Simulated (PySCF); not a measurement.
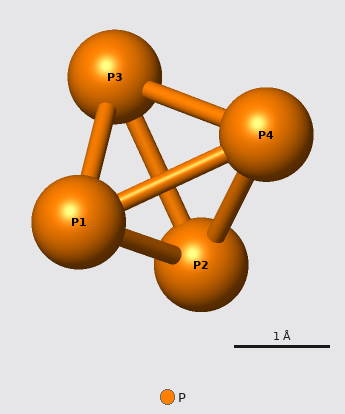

*The structure as given in the input (ball-and-stick view, seen at a tilt; atoms are numbered from 1 in the order of the input).*

# P4: geometry relaxation

P4, computed with B3LYP/pcSseg-2 tight geometry optimisation and Hessian, gas phase (PySCF 2.14.0).

## Input
```
{"job": {"xc": "B3LYP", "basis": "pcSseg-2", "grid": 2, "temperatures": [250, 350], "kind": "geom"}, "charge": 0, "multiplicity": 1}
P      1.246305    -0.175658    -0.501624
P     -0.454227     1.193470    -0.423945
P     -0.790791    -0.964291    -0.479902
P      0.039649    -0.034429     1.314055
```

The first line tells a small driver script what to run in PySCF; the rest is the geometry in Å.

Machine: 1 CPU thread, shared host.

Launch command:
```bash
OMP_NUM_THREADS=1 python <driver script> task.json out
```

## The program's output
```
step   0  E = -37159.6769042 eV  max force = 0.48811
step   1  E = -37159.6873280 eV  max force = 0.08279
step   2  E = -37159.6876490 eV  max force = 0.00298
step   3  E = -37159.6876494 eV  max force = 0.00031
step   4  E = -37159.6876494 eV  max force = 0.00031
harmonic wavenumbers (cm-1): 368.6 368.7 462.0 462.0 462.1 609.4
```

## Trajectory as extended XYZ (Å, eV, eV/Å), 5 frames, from step=0 to step=4
```
4
Properties=species:S:1:pos:R:3:forces:R:3 step=0 energy=-37159.67690
P     1.2463   -0.1757   -0.5016    0.4514  -0.0653  -0.1743
P    -0.4542    1.1935   -0.4239   -0.1697   0.4343  -0.1476
P    -0.7908   -0.9643   -0.4799   -0.2934  -0.3537  -0.1663
P     0.0396   -0.0344    1.3141    0.0117  -0.0154   0.4881
4
Properties=species:S:1:pos:R:3:forces:R:3 step=1 energy=-37159.68733
P     1.2548   -0.1768   -0.5049    0.0764  -0.0113  -0.0300
P    -0.4574    1.2016   -0.4268   -0.0289   0.0736  -0.0248
P    -0.7963   -0.9709   -0.4830   -0.0496  -0.0599  -0.0281
P     0.0399   -0.0348    1.3232    0.0021  -0.0024   0.0828
4
Properties=species:S:1:pos:R:3:forces:R:3 step=2 energy=-37159.68765
P     1.2565   -0.1771   -0.5055    0.0027  -0.0004  -0.0013
P    -0.4581    1.2033   -0.4273   -0.0011   0.0027  -0.0008
P    -0.7975   -0.9723   -0.4836   -0.0019  -0.0021  -0.0008
P     0.0399   -0.0348    1.3251    0.0004  -0.0001   0.0030
4
Properties=species:S:1:pos:R:3:forces:R:3 step=3 energy=-37159.68765
P     1.2566   -0.1771   -0.5056   -0.0001   0.0000  -0.0003
P    -0.4581    1.2034   -0.4274   -0.0001   0.0000   0.0001
P    -0.7975   -0.9723   -0.4837   -0.0001   0.0000   0.0002
P     0.0399   -0.0348    1.3252    0.0003   0.0000   0.0000
4
Properties=species:S:1:pos:R:3:forces:R:3 step=4 energy=-37159.68765
P     1.2566   -0.1771   -0.5056   -0.0001   0.0000  -0.0003
P    -0.4581    1.2034   -0.4274   -0.0001   0.0000   0.0001
P    -0.7975   -0.9723   -0.4837   -0.0001   0.0000   0.0002
P     0.0399   -0.0348    1.3252    0.0003   0.0000   0.0000
```

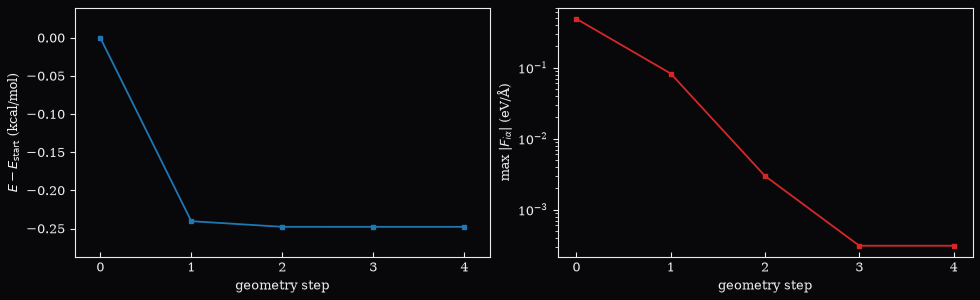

*Progress of the relaxation, step by step (steps are counted from 0).*

The largest moves after the best rigid fit, 0.011 Å, are those of P1, P2, P3 and P4. Distances before and after: P1–P2 2.185 → 2.203 Å. The energy falls by 0.25 kcal/mol in 4 geometry steps. Largest force component: 0.49 eV/Å at the start, 0.00031 eV/Å at the end. (Atoms are counted from 1 in the order of the input.)

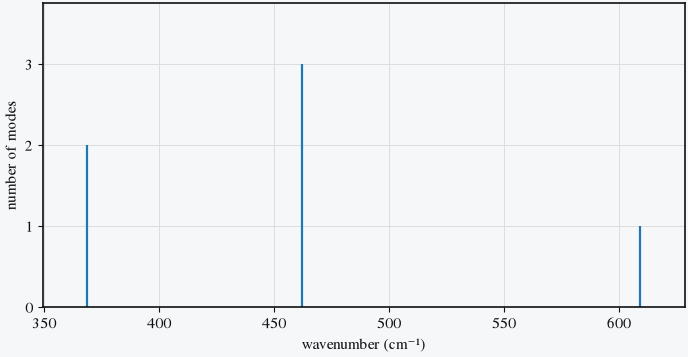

*Harmonic vibrational wavenumbers from the force constants; neighbouring modes closer than 3 cm⁻¹ are counted in one stick.*

6 modes from 369 to 609 cm⁻¹, none imaginary.

## Key numbers

| quantity | value |
| --- | --- |
| outcome | converged |
| wavenumbers, lowest and highest | 369 and 609 cm⁻¹ |
| wall time | 2.8 min |
| peak memory | 0.68 GiB |

Hardware used: one thread of AMD EPYC 9R14. The machine was shared with other jobs.
